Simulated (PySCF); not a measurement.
```xyz
11
charge 0, multiplicity 1
Si   -1.0555    0.9939    0.2313
C     0.6364    0.2810   -0.1558
C     0.6708   -1.2444   -0.1340
H    -2.0577    0.5234   -0.7653
H    -1.0275    2.4824    0.2065
H    -1.5068    0.5518    1.5802
H     1.3515    0.6904    0.5661
H     0.9486    0.6574   -1.1360
H     1.6677   -1.6276   -0.3658
H    -0.0224   -1.6698   -0.8644
H     0.3890   -1.6353    0.8473
```

Describe the molecule in this file.

The molecule is C₂H₈Si. This geometry has Cs symmetry. Coordination: 1 Si tetrahedral; 2 C tetrahedral.

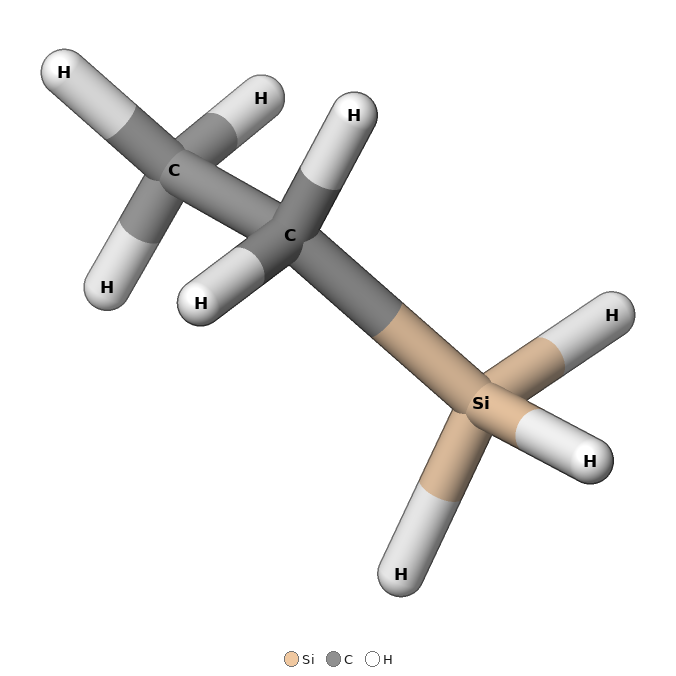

Source: calculation with PySCF.

The PBE-D4/def2-TZVPP run behind this (11 atoms in its input) took 12 s of wall time on 4 threads of Arm Neoverse V2. The host was shared with other jobs, which can slow a run.
